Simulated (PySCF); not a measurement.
Input file:

```
{"job": {"kind": "uv", "xc": "CAM-B3LYP", "basis": "def2-SVPD", "nstates": 8, "ntriplets": 3}, "charge": 0, "multiplicity": 1}
F     -2.629111    -0.867135    -0.156644
Ge    -1.105362    -0.975126    -0.994951
C      0.210207    -0.192122     0.331622
Cl     0.394262    -1.467532     1.567564
C      1.550730     0.083176    -0.302490
Cl     2.746511     0.660296     0.893149
C     -0.391534     1.029457     0.986156
Cl    -1.002014     2.056626    -0.318594
H     -1.370556    -0.255978    -2.291520
H     -0.913311    -2.462329    -1.102945
H      1.453611     0.863300    -1.059318
H      1.963799    -0.821766    -0.748265
H      0.337464     1.594318     1.568606
H     -1.245373     0.754344     1.605465
```

Run with:

```sh
OMP_NUM_THREADS=1 python probes_run.py task.json out
```

Geometry: GFN2-xTB.

The calculation used CAM-B3LYP/def2-SVPD, SCF density, gas phase in PySCF.

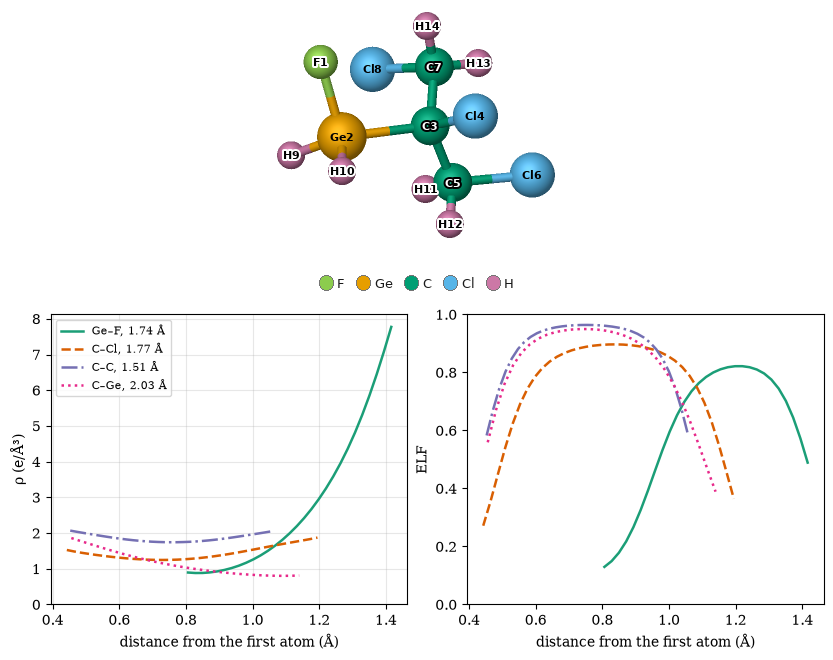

C$_{3}$H$_{6}$Cl$_{3}$FGe (SMILES [F][GeH2][C](Cl)(CCl)CCl). Total electron density and electron localisation function along straight lines between neighbouring atoms. The curves leave out the atomic cores. The structure is drawn too.

Question: Compare the contacts.

Answer: Ge–F (1.74 Å): the density is about 0.9 e/Å³ at the midpoint; the ELF peaks at about 0.80 in the valence shell of F, 0.5 Å from its nucleus, and is about 0.20 at the midpoint.
C–Cl (1.77 Å): ρ is about 1.4 e/Å³ halfway; the ELF peaks at about 0.90 between the atoms, as expected for a covalent bond.
C–C (1.51 Å): ρ at the midpoint is about 1.7 e/Å³; the ELF peaks at about 0.95 between the atoms; localised, covalent bonding.
C–Ge (2.03 Å): the density is about 0.82 e/Å³ at the midpoint; the ELF peaks at about 0.95 in the valence shell of C, 0.7 Å from its nucleus, and is about 0.75 at the midpoint.

Cost: the TDDFT CAM-B3LYP/def2-SVPD run behind this (14 atoms in its input) took 3 min of wall time on one thread of Arm Neoverse N1, with a peak memory of 1.2 GiB. The host was shared with other jobs.
